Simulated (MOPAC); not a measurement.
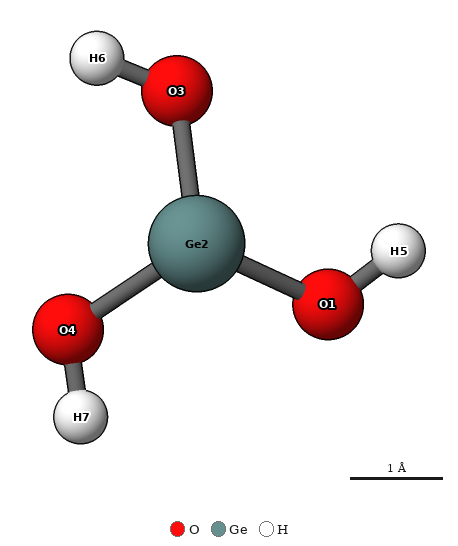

*The starting structure (ball-and-stick view, seen on its broad side; atoms are numbered from 1 in the order of the input). Sticks mark near contacts.*

Bond lengths as drawn: Ge–O 1.78 Å and H–O 0.96 Å.

GeH3O3: geometry relaxation

- system: GeH3O3, multiplicity 2
- method: PM7, unrestricted, dispersion built in, COSMO solvent acetonitrile (MOPAC 23.2.5)

The geometry comes from this level: PBE0-D4/def2-TZVP.

## The input (input.mop)
```
PM7 CYCLES=200 UHF LBFGS EPS=35.7 THREADS=1 AUX(PRECISION=6)
GeH3O3 charge 0

O  -1.38650 1  0.79820 1 -0.37080 1
Ge  0.32870 1  0.36900 1 -0.18600 1
O   0.58830 1  0.03580 1  1.54070 1
O   0.56500 1 -1.17000 1 -1.04390 1
H  -1.66590 1  1.47980 1  0.24760 1
H   1.41290 1 -0.43020 1  1.70770 1
H   0.21860 1 -1.15050 1 -1.94090 1
```

## File mol.xyz
```
7
GeH3O3 charge 0
O     -1.386500     0.798200    -0.370800
Ge     0.328700     0.369000    -0.186000
O      0.588300     0.035800     1.540700
O      0.565000    -1.170000    -1.043900
H     -1.665900     1.479800     0.247600
H      1.412900    -0.430200     1.707700
H      0.218600    -1.150500    -1.940900
```

Run on 1 thread of Arm Neoverse N1, 16 GiB of memory available, shared host.

Run as:
```bash
obabel mol.xyz -omop -xk "PM7 CYCLES=200 UHF LBFGS EPS=35.7 THREADS=1 AUX(PRECISION=6)" -O input.mop
mopac input.mop
```

## The program's output
```
MOPAC v23.2.5
PM7 CALCULATION RESULTS

 *  PM7        - The PM7 Hamiltonian to be used
 *  UHF        - UNRESTRICTED HARTREE-FOCK CALCULATION
 *  EPS=35.7   - USE COSMO IMPLICIT SOLVATION MODEL
 *  LBFGS      - USE THE LBFGS GEOMETRY OPTIMIZER
 *  THREADS=1  - MULTI-THREADING NOT USED
 *  CYCLES=    - DO A MAXIMUM OF 200 STEPS
 *  AUX        - OUTPUT AUXILIARY INFORMATION
PM7 CYCLES=200 UHF LBFGS EPS=35.7 THREADS=1 AUX(PRECISION=6)
 GeH3O3 charge 0

   ATOM   CHEMICAL          X               Y               Z
  NUMBER   SYMBOL      (ANGSTROMS)     (ANGSTROMS)     (ANGSTROMS)

     1       O         -1.38650000  *   0.79820000  *  -0.37080000  *
     2      Ge          0.32870000  *   0.36900000  *  -0.18600000  *
     3       O          0.58830000  *   0.03580000  *   1.54070000  *
     4       O          0.56500000  *  -1.17000000  *  -1.04390000  *
     5       H         -1.66590000  *   1.47980000  *   0.24760000  *
     6       H          1.41290000  *  -0.43020000  *   1.70770000  *
     7       H          0.21860000  *  -1.15050000  *  -1.94090000  *

          CARTESIAN COORDINATES

    NO.       ATOM           X           Y           Z

     1         O         -1.3865      0.7982     -0.3708
     2        Ge          0.3287      0.3690     -0.1860
     3         O          0.5883      0.0358      1.5407
     4         O          0.5650     -1.1700     -1.0439
     5         H         -1.6659      1.4798      0.2476
     6         H          1.4129     -0.4302      1.7077
     7         H          0.2186     -1.1505     -1.9409

           Empirical Formula: H3 O3 Ge  =     7 atoms

      MOLECULAR POINT GROUP   :   C3

          UHF CALCULATION, NO. OF ALPHA ELECTRONS =   13
                           NO. OF BETA  ELECTRONS =   12

          Geometry optimization using L-BFGS
 CYCLE:     1 TIME:   0.012 TIME LEFT:  2.00D  GRAD.:    67.532 HEAT: -156.1905
 CYCLE:     2 TIME:   0.004 TIME LEFT:  2.00D  GRAD.:    67.240 HEAT: -156.2355
 CYCLE:     3 TIME:   0.008 TIME LEFT:  2.00D  GRAD.:    27.746 HEAT: -160.7641
 CYCLE:     4 TIME:   0.008 TIME LEFT:  2.00D  GRAD.:    12.662 HEAT: -161.5997
 CYCLE:     5 TIME:   0.008 TIME LEFT:  2.00D  GRAD.:     6.027 HEAT: -161.6831
 CYCLE:     6 TIME:   0.004 TIME LEFT:  2.00D  GRAD.:     6.396 HEAT: -161.7542
 CYCLE:     7 TIME:   0.008 TIME LEFT:  2.00D  GRAD.:     6.199 HEAT: -161.9496
 CYCLE:     8 TIME:   0.008 TIME LEFT:  2.00D  GRAD.:     7.383 HEAT: -162.2240
 CYCLE:     9 TIME:   0.004 TIME LEFT:  2.00D  GRAD.:     3.926 HEAT: -162.2946
 CYCLE:    10 TIME:   0.008 TIME LEFT:  2.00D  GRAD.:     5.573 HEAT: -162.3424
 CYCLE:    11 TIME:   0.008 TIME LEFT:  2.00D  GRAD.:     8.117 HEAT: -162.3030
 CYCLE:    12 TIME:   0.008 TIME LEFT:  2.00D  GRAD.:    11.467 HEAT: -162.3499
 CYCLE:    13 TIME:   0.004 TIME LEFT:  2.00D  GRAD.:    13.625 HEAT: -162.4003
 CYCLE:    14 TIME:   0.008 TIME LEFT:  2.00D  GRAD.:     4.753 HEAT: -162.5522
 CYCLE:    15 TIME:   0.008 TIME LEFT:  2.00D  GRAD.:     7.316 HEAT: -162.5030
 CYCLE:    16 TIME:   0.004 TIME LEFT:  2.00D  GRAD.:     3.942 HEAT: -162.6279
 CYCLE:    17 TIME:   0.008 TIME LEFT:  2.00D  GRAD.:     5.913 HEAT: -162.7413
 CYCLE:    18 TIME:   0.008 TIME LEFT:  2.00D  GRAD.:     3.700 HEAT: -162.7615
 CYCLE:    19 TIME:   0.008 TIME LEFT:  2.00D  GRAD.:     1.059 HEAT: -162.7699
 CYCLE:    20 TIME:   0.008 TIME LEFT:  2.00D  GRAD.:     0.744 HEAT: -162.7572

          CURRENT BEST VALUE OF HEAT OF FORMATION =   -162.769873

 PM7 CYCLES=200 UHF LBFGS EPS=35.7 THREADS=1 AUX(PRECISION=6)
 GeH3O3 charge 0

  O    -1.21148770 +1   0.86994016 +1  -0.39550782 +1
 Ge     0.38850337 +1   0.43945391 +1  -0.21021092 +1
  O     0.68092850 +1   0.14263210 +1   1.40526436 +1
  O     0.63428002 +1  -0.97216733 +1  -1.06368972 +1
  H    -1.70957922 +1   1.28828746 +1   0.30584849 +1
  H     1.23169500 +1  -0.59120352 +1   1.67955821 +1
  H     0.04676021 +1  -1.24484262 +1  -1.76686243 +1

 -------------------------------------------------------------------------------
 PM7 CYCLES=200 UHF LBFGS EPS=35.7 THREADS=1 AUX(PRECISION=6)
 GeH3O3 charge 0

     HERBERTS TEST WAS SATISFIED IN BFGS
     SCF FIELD WAS ACHIEVED

                              PM7 CALCULATION

          FINAL HEAT OF FORMATION =       -162.76987 KCAL/MOL =    -681.02915 KJ/MOL
          VAN DER WAALS AREA      =        101.20 SQUARE ANGSTROMS

          DIELECTRIC ENERGY       =         -0.42329 EV
          COSMO AREA              =        101.20 SQUARE ANGSTROMS
          COSMO VOLUME            =         87.22 CUBIC ANGSTROMS

          GRADIENT NORM           =          1.05938          =       0.40041 PER ATOM
          IONIZATION POTENTIAL    =          8.738412 EV
          ALPHA SOMO LUMO (EV)    =         -8.738 -0.159
          BETA  SOMO LUMO (EV)    =        -11.653 -1.988
          NO. OF ALPHA ELECTRONS  =         13
          NO. OF BETA  ELECTRONS  =         12
          MOLECULAR WEIGHT        =        123.6119         POINT GROUP:  C1

          MOLECULAR DIMENSIONS (Angstroms)

            Atom       Atom       Distance
            H     6    H     5     3.75109
            H     7    O     3     3.38539
            H     6   Ge     2     0.94879

          SCF CALCULATIONS        =         22

          WALL-CLOCK TIME         =      0.152 SECONDS
          COMPUTATION TIME        =      0.126 SECONDS

   ATOM   CHEMICAL          X               Y               Z
  NUMBER   SYMBOL      (ANGSTROMS)     (ANGSTROMS)     (ANGSTROMS)

     1       O         -1.21148770  *   0.86994016  *  -0.39550782  *
     2      Ge          0.38850337  *   0.43945391  *  -0.21021092  *
     3       O          0.68092850  *   0.14263210  *   1.40526436  *
     4       O          0.63428002  *  -0.97216733  *  -1.06368972  *
     5       H         -1.70957922  *   1.28828746  *   0.30584849  *
     6       H          1.23169500  *  -0.59120352  *   1.67955821  *
     7       H          0.04676021  *  -1.24484262  *  -1.76686243  *

                             CARTESIAN COORDINATES

   1    O       -1.211487704     0.869940163    -0.395507817
   2   Ge        0.388503375     0.439453914    -0.210210916
   3    O        0.680928495     0.142632103     1.405264357
   4    O        0.634280019    -0.972167331    -1.063689720
   5    H       -1.709579220     1.288287460     0.305848488
   6    H        1.231695001    -0.591203518     1.679558208
   7    H        0.046760206    -1.244842621    -1.766862428

           Empirical Formula: H3 O3 Ge  =     7 atoms

      MOLECULAR POINT GROUP   :   C1

          ALPHA EIGENVALUES
 -28.71584 -28.65730 -27.91032 -20.01559 -16.70146 -16.67054 -14.27571 -13.47975
 -12.66756 -12.62597 -11.89731 -11.87470  -8.73841  -0.15907  -0.14131   0.39281
   6.18849   6.21114   6.44531

           BETA EIGENVALUES
 -27.95929 -27.92918 -27.25409 -19.69453 -16.45520 -16.42792 -13.92272 -12.91171
 -11.79621 -11.76846 -11.66809 -11.65258  -1.98799   0.21248   0.47342   0.51699
   6.29788   6.31817   6.50160

              NET ATOMIC CHARGES AND DIPOLE CONTRIBUTIONS

  ATOM NO.   TYPE          CHARGE      No. of ELECS.   s-Pop       p-Pop
    1          O          -0.696591        6.6966     1.73629     4.96030
    2         Ge           0.936667        3.0633     1.32136     1.74197
    3          O          -0.692741        6.6927     1.73947     4.95327
    4          O          -0.699182        6.6992     1.73544     4.96374
    5          H           0.384610        0.6154     0.61539
    6          H           0.383386        0.6166     0.61661
    7          H           0.383852        0.6161     0.61615
 DIPOLE           X         Y         Z       TOTAL
 POINT-CHG.     0.602     0.853    -0.326     1.093
 HYBRID        -0.762    -0.897     0.405     1.245
 SUM           -0.160    -0.045     0.079     0.184

          ATOMIC ORBITAL ELECTRON POPULATIONS

     Atom    s        px        py        pz
    1  O   1.73629   1.51666   1.80945   1.63420
    2 Ge   1.32136   0.58820   0.63214   0.52164
    3  O   1.73947   1.74711   1.63551   1.57066
    4  O   1.73544   1.70983   1.62664   1.62727
    5  H   0.61539
    6  H   0.61661
    7  H   0.61615

                    (SZ)    =    0.500000
                    (S**2)  =    0.773170

          ATOMIC ORBITAL SPIN POPULATIONS

    Atom   Total    s     px     py     pz
         Atomic
    1  O  0.1826  0.004  0.131  0.036  0.011
    2 Ge  0.4612  0.202  0.099  0.160  0.000
    3  O  0.1832  0.005  0.049  0.002  0.127
    4  O  0.1702  0.004 -0.001  0.157  0.010
    5  H -0.0003 -0.000
    6  H  0.0010  0.001
    7  H  0.0021  0.002

 *                    *
 * JOB ENDED NORMALLY *
 *                    *

 TOTAL JOB TIME:             0.16 SECONDS

 == MOPAC DONE ==
```

## Trajectory as extended XYZ (Å, eV, eV/Å), 15 of the 20 frames kept, from step=0 to step=19
```
7
Properties=species:S:1:pos:R:3:forces:R:3 step=0 energy=-6.77306
O    -1.3865    0.7982   -0.3708    1.4169  -0.2853   0.2764
Ge    0.3287    0.3690   -0.1860   -0.8720  -1.0257   0.4808
O     0.5883    0.0358    1.5407   -0.0958   0.1807  -1.4491
O     0.5650   -1.1700   -1.0439   -0.2877   1.3115   0.5917
H    -1.6659    1.4798    0.2476   -0.1375  -0.0223  -0.0569
H     1.4129   -0.4302    1.7077   -0.0604  -0.0067   0.1463
H     0.2186   -1.1505   -1.9409    0.0365  -0.1522   0.0108
7
Properties=species:S:1:pos:R:3:forces:R:3 step=1 energy=-6.77501
O    -1.3862    0.7981   -0.3707    1.4108  -0.2824   0.2778
Ge    0.3285    0.3688   -0.1859   -0.8676  -1.0205   0.4784
O     0.5883    0.0358    1.5404   -0.0930   0.1780  -1.4434
O     0.5649   -1.1697   -1.0438   -0.2883   1.3068   0.5869
H    -1.6659    1.4798    0.2476   -0.1365  -0.0245  -0.0588
H     1.4129   -0.4302    1.7077   -0.0629  -0.0053   0.1457
H     0.2186   -1.1505   -1.9409    0.0375  -0.1521   0.0135
7
Properties=species:S:1:pos:R:3:forces:R:3 step=3 energy=-7.00763
O    -1.3074    0.7876   -0.3403   -0.0163   0.1076   0.1617
Ge    0.2981    0.3317   -0.1681    0.0933   0.1540  -0.0761
O     0.5924    0.0349    1.4552    0.1600  -0.1259   0.0117
O     0.5369   -1.0918   -1.0207   -0.1023   0.0248  -0.1509
H    -1.6806    1.4689    0.2357    0.0511  -0.1921  -0.1164
H     1.3973   -0.4290    1.7236   -0.2145   0.0612  -0.0391
H     0.2243   -1.1702   -1.9310    0.0286  -0.0296   0.2092
7
Properties=species:S:1:pos:R:3:forces:R:3 step=4 energy=-7.01124
O    -1.3069    0.7897   -0.3364    0.0812  -0.0366   0.0465
Ge    0.3010    0.3365   -0.1704    0.0988   0.1059  -0.0437
O     0.5959    0.0320    1.4549   -0.0244  -0.0135  -0.1072
O     0.5344   -1.0907   -1.0237   -0.0511   0.0823   0.0435
H    -1.6798    1.4641    0.2334   -0.0395  -0.0444   0.0040
H     1.3920   -0.4282    1.7228   -0.0353  -0.0413   0.0284
H     0.2244   -1.1713   -1.9261   -0.0297  -0.0525   0.0285
7
Properties=species:S:1:pos:R:3:forces:R:3 step=5 energy=-7.01433
O    -1.3030    0.7892   -0.3325    0.0766  -0.0671  -0.0017
Ge    0.3061    0.3430   -0.1734    0.1065   0.0968  -0.0386
O     0.5970    0.0300    1.4503   -0.0638   0.0197  -0.1012
O     0.5310   -1.0864   -1.0234   -0.0219   0.0692   0.0812
H    -1.6814    1.4602    0.2324   -0.0621   0.0027   0.0434
H     1.3881   -0.4295    1.7240    0.0128  -0.0689   0.0397
H     0.2233   -1.1744   -1.9230   -0.0480  -0.0523  -0.0227
7
Properties=species:S:1:pos:R:3:forces:R:3 step=7 energy=-7.03470
O    -1.2783    0.7859   -0.3212   -0.0307  -0.0593  -0.1305
Ge    0.3388    0.3868   -0.1950    0.1309  -0.0379   0.0727
O     0.5968    0.0307    1.4243    0.0700   0.0060   0.0285
O     0.5240   -1.0626   -1.0139    0.0263  -0.0193  -0.0629
H    -1.6910    1.4336    0.2354   -0.0883   0.0910   0.1155
H     1.3670   -0.4508    1.7305   -0.0871   0.0183  -0.0760
H     0.2038   -1.1916   -1.9056   -0.0210   0.0011   0.0527
7
Properties=species:S:1:pos:R:3:forces:R:3 step=8 energy=-7.03776
O    -1.2770    0.7849   -0.3251   -0.0422   0.0294  -0.0449
Ge    0.3435    0.3895   -0.1955    0.0498  -0.0362   0.0403
O     0.5978    0.0331    1.4234    0.0536   0.0157   0.0313
O     0.5265   -1.0616   -1.0138    0.0340  -0.0063  -0.0517
H    -1.6928    1.4323    0.2393   -0.0135  -0.0075   0.0323
H     1.3635   -0.4539    1.7286   -0.0598   0.0032  -0.0564
H     0.1996   -1.1921   -1.9026   -0.0220   0.0016   0.0491
7
Properties=species:S:1:pos:R:3:forces:R:3 step=10 energy=-7.03812
O    -1.2708    0.7916   -0.3474   -0.0224   0.1453   0.1030
Ge    0.3536    0.3963   -0.1977   -0.0760  -0.0228  -0.0169
O     0.6026    0.0556    1.4231    0.1112  -0.0228   0.0535
O     0.5518   -1.0557   -1.0127   -0.0132   0.0325  -0.1136
H    -1.6919    1.4129    0.2573    0.0728  -0.1405  -0.1046
H     1.3455   -0.4772    1.7151   -0.0893   0.0244  -0.0199
H     0.1704   -1.1913   -1.8833    0.0168  -0.0162   0.0986
7
Properties=species:S:1:pos:R:3:forces:R:3 step=11 energy=-7.04016
O    -1.2593    0.8038   -0.3663    0.0133   0.1611   0.1626
Ge    0.3664    0.4066   -0.2032   -0.1563   0.0495   0.0099
O     0.6126    0.0808    1.4197    0.1395  -0.0579   0.0513
O     0.5772   -1.0411   -1.0146   -0.0575  -0.0184  -0.1982
H    -1.6921    1.3842    0.2740    0.0986  -0.1652  -0.1590
H     1.3201   -0.5061    1.7025   -0.1013   0.0505  -0.0073
H     0.1362   -1.1960   -1.8577    0.0636  -0.0196   0.1406
7
Properties=species:S:1:pos:R:3:forces:R:3 step=12 energy=-7.04234
O    -1.2459    0.8159   -0.3787   -0.1133   0.1890   0.1824
Ge    0.3696    0.4198   -0.2007    0.0046  -0.1842  -0.1749
O     0.6237    0.1016    1.4165    0.1746  -0.1242   0.1361
O     0.5958   -1.0329   -1.0261   -0.0385   0.2101   0.0366
H    -1.6932    1.3606    0.2850    0.0867  -0.1521  -0.1769
H     1.2997   -0.5297    1.6931   -0.1252   0.1021  -0.0292
H     0.1114   -1.2032   -1.8347    0.0110  -0.0406   0.0259
7
Properties=species:S:1:pos:R:3:forces:R:3 step=14 energy=-7.04680
O    -1.2288    0.8394   -0.3869    0.0057   0.0439   0.0273
Ge    0.3820    0.4273   -0.2089   -0.0553   0.0637   0.0292
O     0.6481    0.1252    1.4135    0.0800  -0.0527  -0.0032
O     0.6174   -1.0010   -1.0365   -0.0788  -0.0730  -0.1944
H    -1.6975    1.3228    0.2945   -0.0041  -0.0184  -0.0238
H     1.2644   -0.5608    1.6821   -0.0406   0.0287   0.0287
H     0.0754   -1.2208   -1.8035    0.0930   0.0079   0.1363
7
Properties=species:S:1:pos:R:3:forces:R:3 step=15 energy=-7.05221
O    -1.2208    0.8489   -0.3870   -0.0167   0.0186  -0.0416
Ge    0.3845    0.4325   -0.2105    0.0072   0.0423   0.0609
O     0.6590    0.1317    1.4110    0.0475  -0.0285  -0.0307
O     0.6209   -0.9896   -1.0462   -0.0054  -0.0565  -0.0881
H    -1.7016    1.3104    0.2964   -0.0370   0.0209   0.0367
H     1.2527   -0.5717    1.6812   -0.0185   0.0109   0.0221
H     0.0664   -1.2301   -1.7906    0.0228  -0.0078   0.0407
7
Properties=species:S:1:pos:R:3:forces:R:3 step=16 energy=-7.05713
O    -1.2061    0.8707   -0.3969   -0.0493   0.0319   0.0005
Ge    0.3934    0.4443   -0.2115    0.0033  -0.0186  -0.0086
O     0.6819    0.1514    1.4057    0.0798  -0.1171   0.0150
O     0.6389   -0.9681   -1.0638   -0.0571  -0.0323  -0.0868
H    -1.7085    1.2798    0.3074    0.0056  -0.0026  -0.0040
H     1.2236   -0.5994    1.6744   -0.0555   0.0987  -0.0145
H     0.0379   -1.2467   -1.7609    0.0731   0.0401   0.0984
7
Properties=species:S:1:pos:R:3:forces:R:3 step=18 energy=-7.05837
O    -1.2115    0.8699   -0.3955   -0.0145   0.0081  -0.0054
Ge    0.3885    0.4395   -0.2102   -0.0048   0.0056  -0.0126
O     0.6809    0.1426    1.4053   -0.0046  -0.0022  -0.0141
O     0.6343   -0.9722   -1.0637    0.0179   0.0039   0.0063
H    -1.7096    1.2883    0.3058   -0.0001   0.0039   0.0095
H     1.2317   -0.5912    1.6796    0.0164  -0.0138   0.0171
H     0.0468   -1.2448   -1.7669   -0.0102  -0.0055  -0.0008
7
Properties=species:S:1:pos:R:3:forces:R:3 step=19 energy=-7.05782
O    -1.2107    0.8722   -0.3965   -0.0096   0.0087  -0.0009
Ge    0.3894    0.4407   -0.2111   -0.0140   0.0068  -0.0014
O     0.6831    0.1438    1.4042    0.0046  -0.0129  -0.0108
O     0.6361   -0.9700   -1.0652    0.0113  -0.0027  -0.0036
H    -1.7103    1.2856    0.3071    0.0056   0.0002   0.0049
H     1.2294   -0.5938    1.6796    0.0054   0.0019   0.0059
H     0.0442   -1.2464   -1.7638   -0.0034  -0.0020   0.0060
```

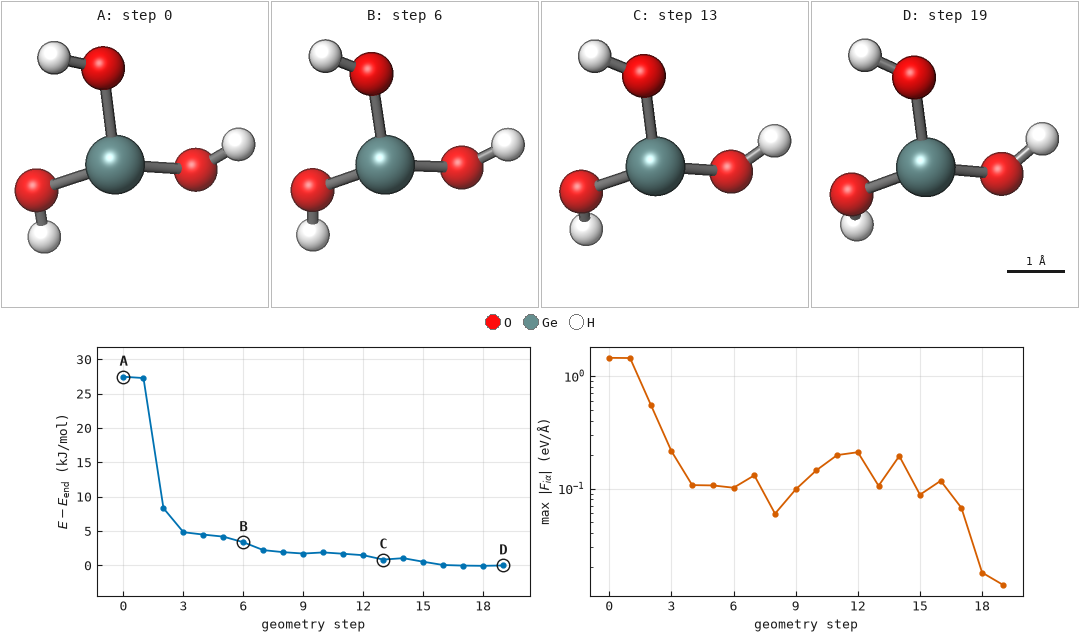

*Frames of the relaxation (ball-and-stick view, seen at a tilt) above the curves, on which the letters mark them (steps are counted from 0).*

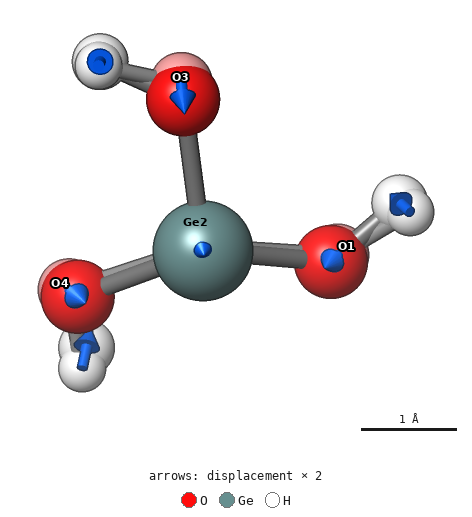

*Start (faint) and end (solid) with the displacements as blue arrows, magnified 2 times (ball-and-stick view, seen at a tilt). The two geometries are laid on each other by the best rigid fit.*

After 19 geometry steps the energy has fallen by 27.5 kJ/mol. The largest force component goes from 1.4 to 0.014 eV/Å. The atom that moves furthest after the best rigid fit is H7 (0.26 Å). By element the largest moves are H 0.26 Å, O 0.22 Å, Ge 0.10 Å. Among the contacts that change: Ge2–O3 1.778 → 1.668 Å, O1–H5 0.962 → 0.957 Å. Among the angles that change: Ge2–O1–H5 112.6° → 122.1°, Ge2–O3–H6 112.6° → 121.0°, O1–Ge2–O3 106.7° → 108.8°. (Atoms are counted from 1 in the order of the input.)

## Summary

```csv
quantity,value
outcome,converged
heat of formation,−162.77 kcal/mol
basis functions,19
largest force,0.027 eV/Å
⟨S²⟩,0.773
dipole moment,0.18 D
peak memory,0.12 GiB
```

MOPAC's energies along a path are heats of formation.
